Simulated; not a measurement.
**Molecular dynamics of CH₂Cl₂OSi (part 2 of 2)**

The same run, continued: CH₂Cl₂OSi; UKS revPBE/def2-SVP. The geometry comes from this level: PBE0-D4/def2-TZVP.

Geometry of the input (Å):
```
Cl -0.3967  -1.9463  0.8217
C  0.6490  -0.5108  0.5349
O  0.0572  0.4627  -0.2305
Si -1.4497  0.5243  -0.9245
Cl -1.2319  2.4053  -1.8057
H  0.8911  -0.1162  1.5210
H  1.5422  -0.8869  0.0373
```

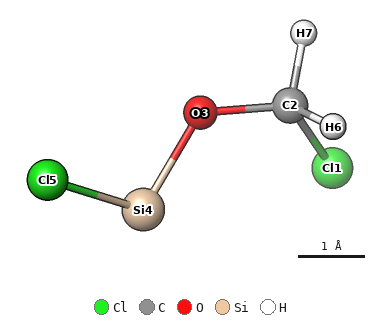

The geometry at step 30 of the log (ball-and-stick view, seen at a tilt; atoms are numbered from 1 in the order of the input).

## Trajectory as extended XYZ, continued
```
7
Properties=species:S:1:pos:R:3:forces:R:3 step=9 time_fs=18.0 energy=-36020.58608 temperature=207.4
Cl   -0.4041   -1.9688    0.8254    0.3178   0.4686   0.0974
C     0.6702   -0.4317    0.5997    1.2227  -0.3906  -0.5388
O     0.1744    0.4436   -0.3401   -1.4158  -0.4848  -0.4956
Si   -1.5452    0.4627   -0.9156    1.8344   1.1173  -0.0287
Cl   -1.2088    2.4502   -1.7977   -0.4234  -0.7991   0.2141
H     0.6985    0.1319    1.5552    0.1129  -0.5653   0.3676
H     1.7349   -0.8483    0.3108   -1.6486   0.6538   0.3841
7
Properties=species:S:1:pos:R:3:forces:R:3 step=11 time_fs=22.0 energy=-36020.54748 temperature=151.1
Cl   -0.4038   -1.9719    0.8265    0.3144   0.4661   0.1106
C     0.6767   -0.4116    0.6002   -2.3785   0.5858   0.6986
O     0.1849    0.4247   -0.3557   -1.5200  -0.1508  -0.9331
Si   -1.5503    0.4620   -0.9152    1.9646   1.1110  -0.0158
Cl   -1.2078    2.4538   -1.7946   -0.4255  -0.8440   0.2351
H     0.6512    0.1560    1.5464    0.0903  -0.4478   0.5785
H     1.6306   -0.8082    0.4070    1.9547  -0.7203  -0.6739
7
Properties=species:S:1:pos:R:3:forces:R:3 step=13 time_fs=26.0 energy=-36020.63764 temperature=270.6
Cl   -0.4020   -1.9731    0.8281    0.2421   0.4134   0.0585
C     0.6627   -0.3880    0.6075    0.5627  -1.0159   0.6412
O     0.1811    0.4043   -0.3797   -1.1229   0.0379  -0.3780
Si   -1.5448    0.4673   -0.9150    1.6380   1.0068  -0.0886
Cl   -1.2087    2.4538   -1.7906   -0.3925  -0.7865   0.2096
H     0.6181    0.1119    1.6144    0.0421  -0.2845  -0.3345
H     1.7073   -0.8285    0.4289   -0.9696   0.6288  -0.1083
7
Properties=species:S:1:pos:R:3:forces:R:3 step=15 time_fs=30.0 energy=-36020.68316 temperature=338.1
Cl   -0.3992   -1.9725    0.8299    0.2625   0.2808   0.0242
C     0.6509   -0.3756    0.6224    0.3578  -1.5441  -0.4715
O     0.1666    0.3841   -0.4073   -0.5481   0.1142   0.5145
Si   -1.5303    0.4782   -0.9153    1.0884   0.8092  -0.1460
Cl   -1.2112    2.4503   -1.7856   -0.3301  -0.6003   0.1239
H     0.5903    0.0315    1.6464   -0.0855   0.5037  -0.0307
H     1.6945   -0.7803    0.4246   -0.7450   0.4364  -0.0144
7
Properties=species:S:1:pos:R:3:forces:R:3 step=17 time_fs=34.0 energy=-36020.66542 temperature=325.3
Cl   -0.3952   -1.9706    0.8319    0.3872   0.1616   0.0243
C     0.6386   -0.3804    0.6334   -2.1979  -0.4159  -0.3427
O     0.1467    0.3649   -0.4302    0.0301   0.1277   1.0882
Si   -1.5098    0.4936   -0.9164    0.3265   0.5319  -0.2123
Cl   -1.2152    2.4443   -1.7801   -0.2396  -0.2980  -0.0095
H     0.5511    0.0189    1.6645   -0.0447   0.5665  -0.2832
H     1.6246   -0.6862    0.4068    1.7384  -0.6738  -0.2648
7
Properties=species:S:1:pos:R:3:forces:R:3 step=19 time_fs=38.0 energy=-36020.66032 temperature=332.2
Cl   -0.3896   -1.9680    0.8340    0.4061   0.1284   0.1011
C     0.6064   -0.3927    0.6382    1.3469  -0.7931  -1.1304
O     0.1270    0.3467   -0.4429    0.6521   0.0717   1.1886
Si   -1.4875    0.5119   -0.9187   -0.6259   0.1993  -0.3260
Cl   -1.2203    2.4370   -1.7746   -0.1239   0.0816  -0.1691
H     0.5060    0.0892    1.6419    0.1041   0.1347  -0.4326
H     1.7230   -0.6655    0.3712   -1.7595   0.1774   0.7682
7
Properties=species:S:1:pos:R:3:forces:R:3 step=20 time_fs=40.0 energy=-36020.71348 temperature=397.5
Cl   -0.3860   -1.9665    0.8352    0.3800   0.0660   0.1638
C     0.5951   -0.4029    0.6354    0.8360  -0.2873  -0.8738
O     0.1191    0.3379   -0.4449    0.8816   0.0840   0.9331
Si   -1.4773    0.5217   -0.9204   -1.0194   0.0038  -0.3449
Cl   -1.2230    2.4333   -1.7721   -0.0602   0.2951  -0.2564
H     0.4882    0.1366    1.6050    0.0975  -0.0819  -0.1916
H     1.6907   -0.6484    0.3918   -1.1154  -0.0798   0.5697
7
Properties=species:S:1:pos:R:3:forces:R:3 step=22 time_fs=44.0 energy=-36020.62877 temperature=291.0
Cl   -0.3778   -1.9633    0.8382    0.1624  -0.1732   0.2782
C     0.5734   -0.4234    0.6238   -1.9316   0.9034   0.2828
O     0.1101    0.3210   -0.4433    1.1274   0.1976   0.0515
Si   -1.4615    0.5409   -0.9254   -1.5317  -0.4235  -0.3001
Cl   -1.2287    2.4272   -1.7680    0.0691   0.7217  -0.4270
H     0.4618    0.2154    1.5214   -0.0042  -0.3966   0.4309
H     1.5876   -0.6459    0.4754    2.1085  -0.8294  -0.3163
7
Properties=species:S:1:pos:R:3:forces:R:3 step=24 time_fs=48.0 energy=-36020.54826 temperature=171.3
Cl   -0.3689   -1.9609    0.8424   -0.3392  -0.5537   0.3041
C     0.5379   -0.4354    0.6147    2.5218  -0.0052   0.7685
O     0.1117    0.3059   -0.4410    1.0219   0.4164  -0.6619
Si   -1.4538    0.5580   -0.9321   -1.6808  -0.8113  -0.1845
Cl   -1.2342    2.4241   -1.7657    0.1804   1.0640  -0.5628
H     0.4366    0.2347    1.4972    0.0311  -0.5913   0.4554
H     1.6764   -0.7356    0.5294   -1.7352   0.4811  -0.1188
7
Properties=species:S:1:pos:R:3:forces:R:3 step=26 time_fs=52.0 energy=-36020.61169 temperature=238.3
Cl   -0.3615   -1.9610    0.8479   -0.7841  -1.0725   0.2563
C     0.5291   -0.4464    0.6153    0.3538   0.4979   1.3420
O     0.1230    0.2948   -0.4447    0.6429   0.6577  -0.7204
Si   -1.4552    0.5707   -0.9397   -1.3187  -1.1251   0.0859
Cl   -1.2389    2.4257   -1.7658    0.2461   1.2671  -0.6446
H     0.4149    0.1688    1.5393    0.0265  -0.2865   0.1073
H     1.5644   -0.7697    0.5607    0.8335   0.0613  -0.4265
7
Properties=species:S:1:pos:R:3:forces:R:3 step=28 time_fs=56.0 energy=-36020.64210 temperature=288.3
Cl   -0.3573   -1.9657    0.8546   -0.9854  -1.3769   0.1266
C     0.5255   -0.4513    0.6321    0.9388  -0.0554   0.3616
O     0.1406    0.2898   -0.4549    0.1422   0.6417  -0.0287
Si   -1.4638    0.5774   -0.9470   -0.7644  -1.2148   0.3108
Cl   -1.2425    2.4327   -1.7687    0.2531   1.2453  -0.6383
H     0.3981    0.0629    1.6015    0.0844   0.4317  -0.0017
H     1.5678   -0.7952    0.5306    0.3313   0.3283  -0.1303
7
Properties=species:S:1:pos:R:3:forces:R:3 step=30 time_fs=60.0 energy=-36020.59106 temperature=246.5
Cl   -0.3573   -1.9763    0.8619   -0.7838  -1.2060   0.0085
C     0.5315   -0.4555    0.6541    2.3953  -0.3229  -0.5919
O     0.1597    0.2908   -0.4655   -0.3877   0.4045   0.7035
Si   -1.4767    0.5776   -0.9526   -0.1447  -1.0591   0.4164
Cl   -1.2451    2.4452   -1.7744    0.2084   0.9958  -0.5358
H     0.3951    0.0145    1.6576    0.2044   0.5289  -0.4909
H     1.6449   -0.7819    0.4822   -1.4920   0.6588   0.4901
7
Properties=species:S:1:pos:R:3:forces:R:3 step=31 time_fs=62.0 energy=-36020.66999 temperature=340.3
Cl   -0.3586   -1.9837    0.8656   -0.5402  -0.9765   0.0008
C     0.5464   -0.4596    0.6627    0.4246   0.4195  -0.5994
O     0.1682    0.2929   -0.4686   -0.6542   0.3016   0.8284
Si   -1.4838    0.5754   -0.9547    0.2031  -0.9226   0.4471
Cl   -1.2461    2.4532   -1.7782    0.1726   0.8122  -0.4575
H     0.4046    0.0215    1.6627    0.1634   0.4290  -0.5318
H     1.5988   -0.7341    0.4824    0.2307  -0.0633   0.3124
7
Properties=species:S:1:pos:R:3:forces:R:3 step=33 time_fs=66.0 energy=-36020.70148 temperature=394.9
Cl   -0.3628   -2.0015    0.8731    0.0032  -0.2846   0.0450
C     0.5721   -0.4615    0.6744   -0.4980   0.7003  -1.3240
O     0.1803    0.2991   -0.4688   -0.9321   0.0135   0.8574
Si   -1.4966    0.5674   -0.9569    0.7509  -0.5463   0.3975
Cl   -1.2475    2.4717   -1.7873    0.0906   0.3681  -0.2624
H     0.4380    0.0820    1.6222   -0.0830   0.2706   0.1293
H     1.6237   -0.6755    0.5031    0.6683  -0.5216   0.1572
7
Properties=species:S:1:pos:R:3:forces:R:3 step=35 time_fs=70.0 energy=-36020.63505 temperature=333.9
Cl   -0.3671   -2.0207    0.8809    0.3511   0.3663   0.0718
C     0.5921   -0.4539    0.6707    1.4061   0.5606  -1.0145
O     0.1836    0.3054   -0.4608   -0.8261  -0.2817   0.6469
Si   -1.5056    0.5563   -0.9570    1.0312  -0.1218   0.2412
Cl   -1.2485    2.4921   -1.7976    0.0151  -0.0966  -0.0500
H     0.4630    0.1762    1.5871   -0.0740  -0.4770  -0.0702
H     1.7423   -0.6924    0.5456   -1.9034   0.0502   0.1749
7
Properties=species:S:1:pos:R:3:forces:R:3 step=37 time_fs=74.0 energy=-36020.61266 temperature=311.8
Cl   -0.3699   -2.0386    0.8891    0.4933   0.6824   0.0493
C     0.6252   -0.4386    0.6542   -3.0043   1.0883  -0.0671
O     0.1791    0.3093   -0.4467   -0.5543  -0.2620   0.1183
Si   -1.5090    0.5444   -0.9557    1.1434   0.2439   0.0943
Cl   -1.2495    2.5123   -1.8082   -0.0407  -0.4923   0.1375
H     0.4759    0.2070    1.5491   -0.0946  -0.5205   0.2573
H     1.6363   -0.7153    0.6073    2.0572  -0.7399  -0.5897
7
Properties=species:S:1:pos:R:3:forces:R:3 step=39 time_fs=78.0 energy=-36020.62643 temperature=322.2
Cl   -0.3707   -2.0539    0.8976    0.3561   0.7470  -0.0361
C     0.6318   -0.4130    0.6353    0.2686  -1.1608   0.0502
O     0.1690    0.3109   -0.4311   -0.3735   0.0425  -0.2619
Si   -1.5063    0.5337   -0.9539    0.9276   0.5716  -0.1198
Cl   -1.2506    2.5306   -1.8184   -0.0719  -0.8075   0.2900
H     0.4753    0.1653    1.5538    0.0258  -0.0784   0.5546
H     1.7105   -0.8142    0.5922   -1.1328   0.6856  -0.4770
7
Properties=species:S:1:pos:R:3:forces:R:3 step=41 time_fs=82.0 energy=-36020.63117 temperature=330.9
Cl   -0.3699   -2.0661    0.9060    0.2773   0.6676  -0.1381
C     0.6364   -0.3991    0.6183   -0.0678  -1.3712   1.3089
O     0.1551    0.3130   -0.4178   -0.3621   0.4733  -0.3938
Si   -1.4985    0.5259   -0.9528    0.5733   0.8110  -0.3079
Cl   -1.2521    2.5457   -1.8274   -0.0795  -1.0103   0.3902
H     0.4810    0.1012    1.6218    0.2954  -0.2312  -0.6379
H     1.6764   -0.8329    0.5039   -0.6365   0.6608  -0.2214
7
Properties=species:S:1:pos:R:3:forces:R:3 step=43 time_fs=86.0 energy=-36020.60456 temperature=303.5
Cl   -0.3679   -2.0755    0.9139    0.3346   0.6526  -0.1940
C     0.6360   -0.4015    0.6163   -1.6675  -1.3598   0.0957
O     0.1374    0.3197   -0.4077   -0.4720   0.7424  -0.0946
Si   -1.4873    0.5225   -0.9533    0.1597   0.9632  -0.4612
Cl   -1.2539    2.5566   -1.8349   -0.0736  -1.0961   0.4320
H     0.5271    0.0122    1.6190    0.1211   0.5750   0.3522
H     1.5976   -0.7771    0.3706    1.5976  -0.4773  -0.1300
7
Properties=species:S:1:pos:R:3:forces:R:3 step=44 time_fs=88.0 energy=-36020.60742 temperature=313.7
Cl   -0.3663   -2.0792    0.9177    0.3710   0.7335  -0.2224
C     0.6268   -0.4083    0.6176    0.8668  -2.3090  -1.1641
O     0.1268    0.3256   -0.4033   -0.3772   0.6985   0.2427
Si   -1.4812    0.5228   -0.9545   -0.1454   1.0158  -0.5709
Cl   -1.2550    2.5603   -1.8380   -0.0650  -1.1060   0.4377
H     0.5598   -0.0089    1.6229    0.0849   0.7100   0.5314
H     1.6545   -0.7758    0.2908   -0.7350   0.2572   0.7457
7
Properties=species:S:1:pos:R:3:forces:R:3 step=46 time_fs=92.0 energy=-36020.62571 temperature=351.8
Cl   -0.3618   -2.0842    0.9244    0.4989   0.8914  -0.2794
C     0.6191   -0.4431    0.6101    0.9548  -0.8853   0.0464
O     0.1031    0.3422   -0.3917    0.1609   0.2535   0.7928
Si   -1.4698    0.5275   -0.9593   -0.7265   1.0351  -0.7524
Cl   -1.2573    2.5642   -1.8428   -0.0408  -1.0530   0.4199
H     0.6353    0.0143    1.6558   -0.0480  -0.1349  -1.0564
H     1.6535   -0.7403    0.2303   -0.7995  -0.1069   0.8291
7
Properties=species:S:1:pos:R:3:forces:R:3 step=48 time_fs=96.0 energy=-36020.64956 temperature=410.0
Cl   -0.3551   -2.0854    0.9301    0.5414   0.9153  -0.2507
C     0.6188   -0.4897    0.6025   -1.7892   0.3776  -0.1255
O     0.0807    0.3615   -0.3725    0.7865  -0.3420   0.9545
Si   -1.4622    0.5380   -0.9684   -1.0604   0.9090  -0.8145
Cl   -1.2598    2.5636   -1.8459   -0.0082  -0.9072   0.3675
H     0.7033    0.0301    1.5639   -0.2846   0.0948   0.4402
H     1.5870   -0.7343    0.2697    1.8145  -1.0475  -0.5715
7
Properties=species:S:1:pos:R:3:forces:R:3 step=50 time_fs=100.0 energy=-36020.65541 temperature=440.7
Cl   -0.3460   -2.0827    0.9348    0.2133   0.6906  -0.1885
C     0.6043   -0.5345    0.5915    1.8042   0.2813  -0.7209
O     0.0653    0.3779   -0.3439    1.0686  -0.8305   0.7322
Si   -1.4602    0.5536   -0.9821   -1.0864   0.6482  -0.7440
Cl   -1.2624    2.5590   -1.8474    0.0414  -0.6978   0.2988
H     0.7335    0.0541    1.5203   -0.2223  -0.4033   0.3772
H     1.6902   -0.8544    0.2604   -1.8188   0.3114   0.2454
```

## Summary

| quantity | value |
| --- | --- |
| outcome | finished |
| mean temperature over the second half | 320 K |
| trajectory | 50 steps, 100 fs |
| ensemble | nvt_nose_hoover |
| temperature in the input | 500 K |
| time step | 2 fs |
| potential energy (last step) | −36020.6554 eV |
| SCF solution under orbital rotations (last step) | stable |
| largest force (length of the vector) (last step) | 1.963 eV/Å |
| dipole moment (last step) | 2.11 D |
| wall time | 2.2 min (CPU time 4.3 min) |
| peak memory | 0.43 GiB |

## Notes

So short a trajectory is not equilibrated. The mean temperature stays far from the 500 K of the thermostat over the second half: the run isn't equilibrated.

Hardware: 2 threads of Arm Neoverse V1. The host was shared with other jobs. The program was a development build.
